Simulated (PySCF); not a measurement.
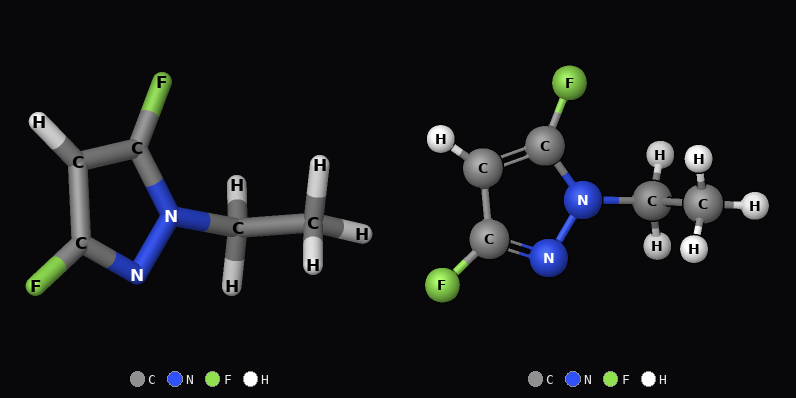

Two views of one molecule.

Computed geometry: GFN2-xTB optimisation. No frequency run is at hand to confirm it as a minimum.

Identify the structure.

It has 15 atoms: 5 carbon, 6 hydrogen, 2 fluorine and 2 nitrogen (C₅H₆F₂N₂). Its SMILES string is `CCn1nc(F)cc1F`. Independent rings (smallest set): 1 of 5 members, 1 of them aromatic. Among its groups: C–F bond. The point group is C1. Coordination: 2 C tetrahedral; 1 N trigonal planar; 1 N bent; 3 C trigonal planar.

Cost: the TDDFT wB97X-D/def2-SVPD run behind this (15 atoms in its input) took 2.3 min on one thread (processor not recorded).
